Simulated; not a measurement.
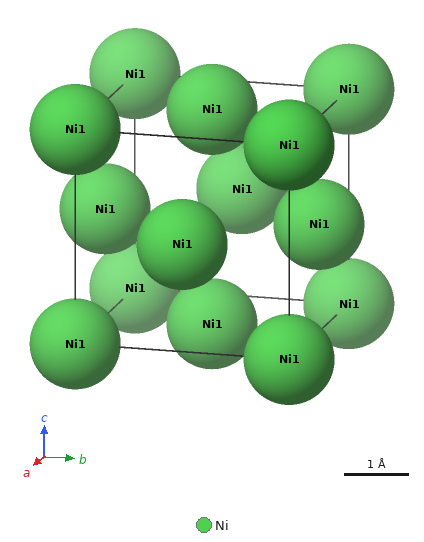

Fig. 1: The starting structure (spheres-only view of the cell 4 times as large as that of the calculation, set on its symmetry axes, seen slightly off an axis; atoms are numbered from 1 in the order of the input).

**Run report: Ni, geometry relaxation (part 1 of 2)**

System: Ni (Fm-3m, 1 atom in the cell).
Method: DFT, LDA, PAW with the program's default frozen-core files, scalar-relativistic, spin-polarised.

The structure was built on a prototype by a generator; it need not be a known phase. It belongs to a series of runs on one base structure; here: bulk cell relaxed. Figures and captions count atoms from 1; the log counts them from 0 in places.

Log:
```
Engine: dft, x86_64-unknown-linux-gnu
Pseudopotentials: kind: paw
Pseudopotential: Ni, paw, valence charge 18, recommended cutoff 420 eV (normal), Ni.paw
Functional definition: SPW92
  exchange = slater_x
  correlation = pw_c
Crystal: 1 atoms, lattice volume = 10.940 Å³
Basis set: ecut = 420 eV, 181 PW (Γ)
Bands: 14, of which v1, the nominal top of the filled ones, is band 9 counted from 1 (8 counted from 0)
Symmetry: 48 space group operations
Space group: Fm-3m (ITA 225), of the structure as read, at distance tolerance 2.2e-5 Å
Magnetic group: BNS 225.116 (UNI 1618), of the structure as read, at distance tolerance 2.2e-5 Å
k-points: 286 of 9261
Non-local potential: Ni, projectors of the file, l = 0: 3, l = 1: 2, l = 2: 3, l = 3: 1
PAW form: soft (Blöchl's): semilocal exchange-correlation on the pseudo side does not see the compensation charge
PAW frozen core: Ni, regenerated for the run's functional, and the local potential with it (the file was generated under x = pbe(κ = 0.804, μ = 0.2195149727645171), c = pbe(β = 0.06672455060314922))
PAW one-centre angular grid: Ni, 590 points (default); XC on 64 Gauss nodes
Initial density: superposition of atomic densities (chi_scale 0.1, normalization cell)
Starting moments: Σ|m| = 1 μB on 1 of 1 site
Initial wavefunctions: pseudopotential atomic-orbital guess
Functional: x = slater, c = lda
SCF iter   1: F=—  HF=-5772.720831 eV  |F-HF|=—  |Δ(HF+E_count)|=         —  Δρ=7.57e-2 (↑5.14e-2 ↓7.57e-2)  dr2=1.02e0  dr2_m=1.83e-2  M=0.894 μB ∫|m|=0.953 μB  β_m=0.30  ethr=3.10e-3  ⟨swp⟩=5.3  Hψ=42380  notcnv=0
Mixer restart at iter 1: flushing history
preconditioner: auto → none  [metal: Δε(μ)=0.002 eV  Ē_g=15.741 eV  σ=0.100 eV  W_gap=0.00  n_scr=0 (ndim 8)  ℏωp=35.5 eV  f_vac=0.000  D(μ)=1.51/eV (n_scr^D=14)]
SCF iter   2: F=—  HF=-5772.436325 eV  |F-HF|=—  |Δ(HF+E_count)|=   2.85e-1  Δρ=4.47e-2 (↑4.09e-2 ↓4.47e-2)  dr2=3.84e-1  dr2_m=6.33e-3  M=0.816 μB ∫|m|=0.880 μB  β_m=0.24  ethr=3.10e-3  ⟨swp⟩=2.9  Hψ=19425  notcnv=0  defer=89
SCF iter   3: F=—  HF=-5772.610808 eV  |F-HF|=—  |Δ(HF+E_count)|=   1.74e-1  Δρ=1.62e-2 (↑1.22e-2 ↓1.62e-2)  dr2=2.74e-2  dr2_m=4.73e-3  M=0.817 μB ∫|m|=0.883 μB  β_m=0.61  ethr=2.13e-3  ⟨swp⟩=2.5  Hψ=13978  notcnv=0  defer=89
SCF iter   4: F=—  HF=-5773.228396 eV  |F-HF|=—  |Δ(HF+E_count)|=         —  Δρ=4.78e-2 (↑9.59e-3 ↓4.78e-2)  dr2=1.19e-1  dr2_m=7.29e-2  M=0.646 μB ∫|m|=0.709 μB  β_m=0.61  ethr=1.52e-4  ⟨swp⟩=2.2  Hψ=14855  notcnv=0  defer=89
Mixer restart at iter 4: flushing history
SCF iter   5: F=—  HF=-5773.399849 eV  |F-HF|=—  |Δ(HF+E_count)|=   1.71e-1  Δρ=3.81e-2 (↑3.81e-2 ↓1.92e-2)  dr2=1.80e-1  dr2_m=1.02e-2  M=0.652 μB ∫|m|=0.717 μB  β_m=0.51  ethr=1.52e-4  ⟨swp⟩=2.3  Hψ=18676  notcnv=0  defer=120
SCF iter   6: F=—  HF=-5773.338966 eV  |F-HF|=—  |Δ(HF+E_count)|=   6.09e-2  Δρ=3.37e-2 (↑6.88e-3 ↓3.37e-2)  dr2=9.33e-2  dr2_m=2.20e-2  M=0.610 μB ∫|m|=0.674 μB  β_m=0.51  ethr=1.52e-4  ⟨swp⟩=2.1  Hψ=18972  notcnv=0  defer=145
SCF iter   7: F=—  HF=-5773.350300 eV  |F-HF|=—  |Δ(HF+E_count)|=   1.13e-2  Δρ=1.27e-2 (↑2.55e-3 ↓1.27e-2)  dr2=1.31e-2  dr2_m=3.10e-3  M=0.601 μB ∫|m|=0.664 μB  β_m=0.57  ethr=1.52e-4  ⟨swp⟩=2.1  Hψ=14095  notcnv=0  defer=122
SCF iter   8: F=—  HF=-5773.351682 eV  |F-HF|=—  |Δ(HF+E_count)|=   1.38e-3  Δρ=2.60e-3 (↑3.90e-4 ↓2.60e-3)  dr2=4.86e-4  dr2_m=1.51e-4  M=0.597 μB ∫|m|=0.660 μB  β_m=0.78  ethr=7.26e-5  ⟨swp⟩=2.3  Hψ=12568  notcnv=0  defer=150
SCF iter   9: F=—  HF=-5773.351739 eV  |F-HF|=—  |Δ(HF+E_count)|=   5.70e-5  Δρ=2.65e-4 (↑1.40e-4 ↓2.65e-4)  dr2=1.14e-6  dr2_m=4.07e-6  M=0.596 μB ∫|m|=0.659 μB  β_m=0.89  ethr=2.70e-6  ⟨swp⟩=2.3  Hψ=11217  notcnv=0  defer=150
SCF iter  10: F=—  HF=-5773.351741 eV  |F-HF|=—  |Δ(HF+E_count)|=   1.41e-6  Δρ=1.46e-5 (↑1.12e-5 ↓1.46e-5)  dr2=4.02e-8  dr2_m=6.20e-10  M=0.595 μB ∫|m|=0.658 μB  β_m=0.94  ethr=6.35e-9  ⟨swp⟩=2.3  Hψ=13044  notcnv=0  defer=150
SCF iter  11: F=-5773.351741 eV  HF=-5773.351741 eV  |F-HF|=1.54e-9  |Δ(HF+E_count)|=   8.79e-9  Δρ=3.95e-6 (↑1.75e-6 ↓3.95e-6)  dr2=2.11e-9  dr2_m=1.28e-10  M=0.595 μB ∫|m|=0.658 μB  ethr=2.24e-10  ⟨swp⟩=5.1  Hψ=39903  notcnv=0
SCF 1 converged in 11 iterations: F = -5773.351741 eV  dr2 = 2.11e-9
  greatest PAW one-centre occupation: 1.002 electrons in one spin orbital (limit 2), on the Ni atom at site 0 (counted from 0), in its partial waves of l = 1
relax step   1: F+E_penalty+E_count = -5773.35174087 eV  Δ(F+E_penalty+E_count) = +0.000e0 eV  max|allowed force component| = 0.000e0 eV/Å  Δτ_max = 0.0000 Å  P = -17.576 GPa  Ω = 10.940 Å³  (11 SCF iters, dr2 threshold 1.00e-7 eV, accepted)
Crystal: 1 atoms, lattice volume = 10.461 Å³
Initial density: handed on by an earlier stage of this run
Starting moments: Σ|m| = 1 μB on 1 of 1 site; this step starts from the density that it was given
Initial wavefunctions: those handed on with the density
iter 1 solved again at ethr=1.07e-4 eV; its pass at ethr=3.10e-3 eV (dr2=1.93e-2 eV) is discarded
SCF iter   1: F=—  HF=-5773.395705 eV  |F-HF|=—  |Δ(HF+E_count)|=         —  Δρ=9.27e-3 (↑9.27e-3 ↓8.57e-3)  dr2=1.92e-2  dr2_m=9.54e-5  M=0.598 μB ∫|m|=0.656 μB  β_m=0.30  ethr=1.07e-4  ⟨swp⟩=1.0  Hψ=50774  notcnv=0
preconditioner: auto → none  [metal: Δε(μ)=0.007 eV  Ē_g=17.102 eV  σ=0.100 eV  W_gap=0.02  n_scr=0 (ndim 8)  ℏωp=36.3 eV  f_vac=0.000  D(μ)=1.67/eV (n_scr^D=26)]
SCF iter   2: F=—  HF=-5773.389727 eV  |F-HF|=—  |Δ(HF+E_count)|=   5.98e-3  Δρ=3.38e-3 (↑2.06e-3 ↓3.38e-3)  dr2=1.04e-3  dr2_m=1.35e-4  M=0.594 μB ∫|m|=0.652 μB  β_m=0.27  ethr=1.07e-4  ⟨swp⟩=2.3  Hψ=13080  notcnv=0
SCF iter   3: F=—  HF=-5773.389921 eV  |F-HF|=—  |Δ(HF+E_count)|=   1.94e-4  Δρ=1.23e-3 (↑1.23e-3 ↓1.02e-3)  dr2=3.95e-5  dr2_m=1.01e-4  M=0.593 μB ∫|m|=0.651 μB  β_m=0.48  ethr=5.76e-6  ⟨swp⟩=2.4  Hψ=13212  notcnv=0
SCF iter   4: F=—  HF=-5773.391593 eV  |F-HF|=—  |Δ(HF+E_count)|=         —  Δρ=1.81e-3 (↑3.63e-4 ↓1.81e-3)  dr2=2.09e-4  dr2_m=8.14e-5  M=0.588 μB ∫|m|=0.646 μB  β_m=0.48  ethr=2.19e-7  ⟨swp⟩=2.0  Hψ=13512  notcnv=0
Mixer restart at iter 4: flushing history
SCF iter   5: F=—  HF=-5773.392135 eV  |F-HF|=—  |Δ(HF+E_count)|=   5.42e-4  Δρ=9.81e-4 (↑9.81e-4 ↓4.89e-4)  dr2=1.30e-5  dr2_m=4.87e-5  M=0.586 μB ∫|m|=0.645 μB  β_m=0.51  ethr=2.19e-7  ⟨swp⟩=2.0  Hψ=13435  notcnv=0
SCF iter   6: F=—  HF=-5773.392442 eV  |F-HF|=—  |Δ(HF+E_count)|=   3.06e-4  Δρ=1.54e-3 (↑3.67e-4 ↓1.54e-3)  dr2=2.04e-4  dr2_m=4.01e-5  M=0.585 μB ∫|m|=0.643 μB  β_m=0.08  ethr=7.21e-8  ⟨swp⟩=2.0  Hψ=13667  notcnv=0  recentre
SCF iter   7: F=—  HF=-5773.392415 eV  |F-HF|=—  |Δ(HF+E_count)|=   2.67e-5  Δρ=6.19e-4 (↑6.19e-4 ↓5.81e-4)  dr2=1.77e-6  dr2_m=3.36e-5  M=0.585 μB ∫|m|=0.644 μB  β_m=0.18  ethr=7.21e-8  ⟨swp⟩=2.0  Hψ=13501  notcnv=0
SCF iter   8: F=—  HF=-5773.392710 eV  |F-HF|=—  |Δ(HF+E_count)|=   2.95e-4  Δρ=3.46e-4 (↑3.46e-4 ↓2.08e-4)  dr2=2.14e-6  dr2_m=6.98e-6  M=0.583 μB ∫|m|=0.642 μB  β_m=0.62  ethr=9.85e-9  ⟨swp⟩=2.0  Hψ=13189  notcnv=0
SCF iter   9: F=—  HF=-5773.392871 eV  |F-HF|=—  |Δ(HF+E_count)|=   1.60e-4  Δρ=1.09e-4 (↑6.97e-5 ↓1.09e-4)  dr2=1.77e-6  dr2_m=9.29e-8  M=0.580 μB ∫|m|=0.639 μB  β_m=0.81  ethr=9.85e-9  ⟨swp⟩=2.8  Hψ=15363  notcnv=0
SCF iter  10: F=—  HF=-5773.392873 eV  |F-HF|=—  |Δ(HF+E_count)|=   2.78e-6  Δρ=3.95e-5 (↑3.12e-5 ↓3.95e-5)  dr2=2.83e-7  dr2_m=6.01e-9  M=0.580 μB ∫|m|=0.639 μB  β_m=0.90  ethr=9.85e-9  ⟨swp⟩=2.1  Hψ=10611  notcnv=0
SCF iter  11: F=—  HF=-5773.392874 eV  |F-HF|=—  |Δ(HF+E_count)|=   2.58e-7  Δρ=4.71e-6 (↑1.90e-6 ↓4.71e-6)  dr2=2.63e-9  dr2_m=2.26e-10  M=0.580 μB ∫|m|=0.639 μB  β_m=0.95  ethr=1.57e-9  ⟨swp⟩=2.1  Hψ=10909  notcnv=0
SCF iter  12: F=-5773.392874 eV  HF=-5773.392874 eV  |F-HF|=1.83e-9  |Δ(HF+E_count)|=   7.69e-9  Δρ=4.06e-6 (↑2.01e-6 ↓4.06e-6)  dr2=2.27e-9  dr2_m=1.12e-10  M=0.580 μB ∫|m|=0.639 μB  ethr=1.46e-11  ⟨swp⟩=4.6  Hψ=39380  notcnv=0
SCF 2 converged in 12 iterations: F = -5773.392874 eV  dr2 = 2.27e-9
relax step   2: F+E_penalty+E_count = -5773.39287360 eV  Δ(F+E_penalty+E_count) = -4.113e-2 eV  max|allowed force component| = 0.000e0 eV/Å  Δτ_max = 0.0000 Å  P = -9.326 GPa  Ω = 10.461 Å³  energy of the carried Pulay correction = +3.229e-4 eV  (12 SCF iters, dr2 threshold 1.00e-7 eV, accepted)
Crystal: 1 atoms, lattice volume = 9.967 Å³
iter 1 solved again at ethr=9.41e-5 eV; its pass at ethr=3.10e-3 eV (dr2=1.69e-2 eV) is discarded
SCF iter   1: F=—  HF=-5773.408557 eV  |F-HF|=—  |Δ(HF+E_count)|=         —  Δρ=9.74e-3 (↑9.74e-3 ↓7.53e-3)  dr2=1.69e-2  dr2_m=2.52e-4  M=0.580 μB ∫|m|=0.633 μB  β_m=0.30  ethr=9.41e-5  ⟨swp⟩=1.0  Hψ=52198  notcnv=0
preconditioner: auto → none  [metal: Δε(μ)=0.003 eV  Ē_g=17.724 eV  σ=0.100 eV  W_gap=0.01  n_scr=0 (ndim 8)  ℏωp=37.2 eV  f_vac=0.000  D(μ)=1.58/eV (n_scr^D=26)]
SCF iter   2: F=—  HF=-5773.403199 eV  |F-HF|=—  |Δ(HF+E_count)|=   5.36e-3  Δρ=5.66e-3 (↑2.33e-3 ↓5.66e-3)  dr2=2.42e-3  dr2_m=4.65e-4  M=0.572 μB ∫|m|=0.625 μB  β_m=0.26  ethr=9.40e-5  ⟨swp⟩=2.4  Hψ=13133  notcnv=0
SCF iter   3: F=—  HF=-5773.403532 eV  |F-HF|=—  |Δ(HF+E_count)|=   3.33e-4  Δρ=1.95e-3 (↑1.75e-3 ↓1.95e-3)  dr2=2.42e-5  dr2_m=2.90e-4  M=0.572 μB ∫|m|=0.626 μB  β_m=0.56  ethr=1.35e-5  ⟨swp⟩=2.5  Hψ=11661  notcnv=0
SCF iter   4: F=—  HF=-5773.405217 eV  |F-HF|=—  |Δ(HF+E_count)|=   1.68e-3  Δρ=1.85e-3 (↑4.24e-4 ↓1.85e-3)  dr2=2.63e-4  dr2_m=6.21e-5  M=0.567 μB ∫|m|=0.621 μB  β_m=0.78  ethr=1.34e-7  ⟨swp⟩=2.2  Hψ=14216  notcnv=0
SCF iter   5: F=—  HF=-5773.405380 eV  |F-HF|=—  |Δ(HF+E_count)|=   1.63e-4  Δρ=1.33e-4 (↑8.26e-5 ↓1.33e-4)  dr2=2.62e-6  dr2_m=1.46e-7  M=0.566 μB ∫|m|=0.620 μB  β_m=0.89  ethr=1.34e-7  ⟨swp⟩=2.0  Hψ=13444  notcnv=0
SCF iter   6: F=—  HF=-5773.405381 eV  |F-HF|=—  |Δ(HF+E_count)|=   1.84e-6  Δρ=7.57e-5 (↑5.17e-5 ↓7.57e-5)  dr2=9.08e-7  dr2_m=1.95e-8  M=0.566 μB ∫|m|=0.620 μB  β_m=0.95  ethr=1.45e-8  ⟨swp⟩=1.2  Hψ=8717  notcnv=0
SCF iter   7: F=—  HF=-5773.405381 eV  |F-HF|=—  |Δ(HF+E_count)|=   4.24e-9  Δρ=6.36e-6 (↑3.51e-6 ↓6.36e-6)  dr2=5.56e-9  dr2_m=2.41e-10  M=0.566 μB ∫|m|=0.620 μB  β_m=0.97  ethr=5.05e-9  ⟨swp⟩=2.2  Hψ=10517  notcnv=0
SCF iter   8: F=-5773.405381 eV  HF=-5773.405381 eV  |F-HF|=5.46e-12  |Δ(HF+E_count)|=  3.24e-10  Δρ=1.87e-7 (↑1.39e-7 ↓1.87e-7)  dr2=7.33e-12  dr2_m=1.58e-13  M=0.566 μB ∫|m|=0.620 μB  ethr=3.09e-11  ⟨swp⟩=4.9  Hψ=40560  notcnv=0
SCF 3 converged in 8 iterations: F = -5773.405381 eV  dr2 = 7.33e-12
relax step   3: F+E_penalty+E_count = -5773.40538146 eV  Δ(F+E_penalty+E_count) = -1.251e-2 eV  max|allowed force component| = 0.000e0 eV/Å  Δτ_max = 0.0000 Å  P = +1.970 GPa  Ω = 9.967 Å³  energy of the carried Pulay correction = +6.708e-4 eV  (8 SCF iters, accepted)
Crystal: 1 atoms, lattice volume = 10.044 Å³
iter 1 solved again at ethr=4.10e-6 eV; its pass at ethr=3.10e-3 eV (dr2=7.38e-4 eV) is discarded
SCF iter   1: F=—  HF=-5773.405852 eV  |F-HF|=—  |Δ(HF+E_count)|=         —  Δρ=1.73e-3 (↑1.73e-3 ↓1.69e-3)  dr2=6.79e-4  dr2_m=2.77e-6  M=0.565 μB ∫|m|=0.620 μB  β_m=0.65  ethr=4.10e-6  ⟨swp⟩=2.2  Hψ=46969  notcnv=0
preconditioner: auto → none  [metal: Δε(μ)=0.002 eV  Ē_g=17.729 eV  σ=0.100 eV  W_gap=0.01  n_scr=0 (ndim 8)  ℏωp=37.1 eV  f_vac=0.000  D(μ)=1.60/eV (n_scr^D=26)]
SCF iter   2: F=—  HF=-5773.406274 eV  |F-HF|=—  |Δ(HF+E_count)|=   4.22e-4  Δρ=3.24e-3 (↑2.79e-3 ↓3.24e-3)  dr2=1.87e-3  dr2_m=6.66e-6  M=0.567 μB ∫|m|=0.621 μB  β_m=0.26  ethr=3.77e-6  ⟨swp⟩=2.1  Hψ=12892  notcnv=0  recentre
SCF iter   3: F=—  HF=-5773.405662 eV  |F-HF|=—  |Δ(HF+E_count)|=   6.12e-4  Δρ=2.36e-4 (↑2.36e-4 ↓1.49e-4)  dr2=2.55e-6  dr2_m=2.52e-6  M=0.566 μB ∫|m|=0.621 μB  β_m=0.45  ethr=3.77e-6  ⟨swp⟩=2.4  Hψ=12162  notcnv=0
SCF iter   4: F=—  HF=-5773.405733 eV  |F-HF|=—  |Δ(HF+E_count)|=   7.09e-5  Δρ=3.34e-4 (↑7.99e-5 ↓3.34e-4)  dr2=7.58e-6  dr2_m=2.33e-6  M=0.567 μB ∫|m|=0.621 μB  β_m=0.45  ethr=1.42e-8  ⟨swp⟩=2.0  Hψ=13188  notcnv=0
SCF iter   5: F=—  HF=-5773.405773 eV  |F-HF|=—  |Δ(HF+E_count)|=   3.97e-5  Δρ=1.88e-4 (↑4.19e-5 ↓1.88e-4)  dr2=1.75e-6  dr2_m=1.07e-6  M=0.567 μB ∫|m|=0.622 μB  β_m=0.73  ethr=1.42e-8  ⟨swp⟩=2.0  Hψ=12694  notcnv=0
SCF iter   6: F=—  HF=-5773.405792 eV  |F-HF|=—  |Δ(HF+E_count)|=   1.88e-5  Δρ=6.05e-5 (↑5.60e-5 ↓6.05e-5)  dr2=7.09e-7  dr2_m=1.37e-8  M=0.568 μB ∫|m|=0.623 μB  β_m=0.86  ethr=9.72e-9  ⟨swp⟩=2.0  Hψ=13443  notcnv=0
SCF iter   7: F=—  HF=-5773.405793 eV  |F-HF|=—  |Δ(HF+E_count)|=   8.41e-7  Δρ=4.31e-5 (↑2.85e-5 ↓4.31e-5)  dr2=2.86e-7  dr2_m=6.91e-9  M=0.568 μB ∫|m|=0.623 μB  β_m=0.93  ethr=3.94e-9  ⟨swp⟩=2.2  Hψ=10591  notcnv=0
SCF iter   8: F=—  HF=-5773.405793 eV  |F-HF|=—  |Δ(HF+E_count)|=   1.96e-7  Δρ=5.22e-6 (↑3.33e-6 ↓5.22e-6)  dr2=4.13e-9  dr2_m=1.12e-10  M=0.568 μB ∫|m|=0.623 μB  β_m=0.97  ethr=1.59e-9  ⟨swp⟩=2.1  Hψ=10769  notcnv=0
SCF iter   9: F=-5773.405793 eV  HF=-5773.405793 eV  |F-HF|=8.03e-10  |Δ(HF+E_count)|=   5.27e-9  Δρ=2.75e-6 (↑1.45e-6 ↓2.75e-6)  dr2=1.04e-9  dr2_m=4.43e-11  M=0.568 μB ∫|m|=0.623 μB  ethr=2.30e-11  ⟨swp⟩=5.0  Hψ=39795  notcnv=0
SCF 4 converged in 9 iterations: F = -5773.405793 eV  dr2 = 1.04e-9
relax step   4: F+E_penalty+E_count = -5773.40579272 eV  Δ(F+E_penalty+E_count) = -4.113e-4 eV  max|allowed force component| = 0.000e0 eV/Å  Δτ_max = 0.0000 Å  P = -0.010 GPa  Ω = 10.044 Å³  energy of the carried Pulay correction = +6.155e-4 eV  (9 SCF iters, dr2 threshold 1.00e-7 eV, accepted)
Initial wavefunctions: pseudopotential atomic-orbital guess (no wavefunctions were taken with the density)
iter 1 solved again at ethr=3.67e-7 eV; its pass at ethr=3.10e-3 eV (dr2=6.60e-5 eV) is discarded
```

A run of the calculation behind this took 15 s of wall time on 3 threads of Arm Neoverse V2, with a peak memory of 0.36 GiB. The command was `dft run input.yaml --threads 3 --pin off --max-ram 9216MiB --backend cpu --events-out ev --progress --plain --runs-dir out`. The host was shared with other jobs. The program was a development build.
